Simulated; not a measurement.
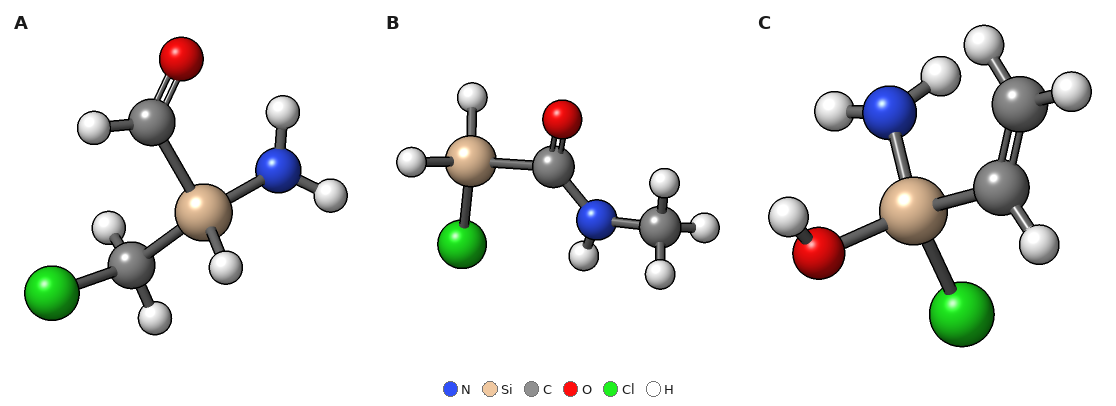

(Drawn from a calculation with the program.)

```xyz
12
charge 0, multiplicity 1
C    -1.5693   -1.2036    0.6174
N    -0.5631   -0.4890   -0.1299
C     0.3367    0.3285    0.4464
O     0.4062    0.5570    1.6449
Si    1.6308    1.2338   -0.6155
Cl    1.4033    0.7613   -2.6183
H    -1.4592   -2.2831    0.4900
H    -1.4395   -0.9549    1.6694
H    -2.5738   -0.9100    0.3033
H    -0.5194   -0.5958   -1.1303
H     1.4439    2.6911   -0.4561
H     2.9800    0.8094   -0.1871
```

**Which picture belongs to the input above?**

B. The file holds C2H6ClNOSi, `CNC(=O)[SiH2]Cl`.

Cost: 3 timed runs behind this (inputs of 12 atoms) took 4.1 to 54 s of wall time each, on 2 threads of AMD EPYC 7R13, plus one NVIDIA H100 GPU for 2 of the runs. The hosts and some GPUs were shared, and the program was a development build.
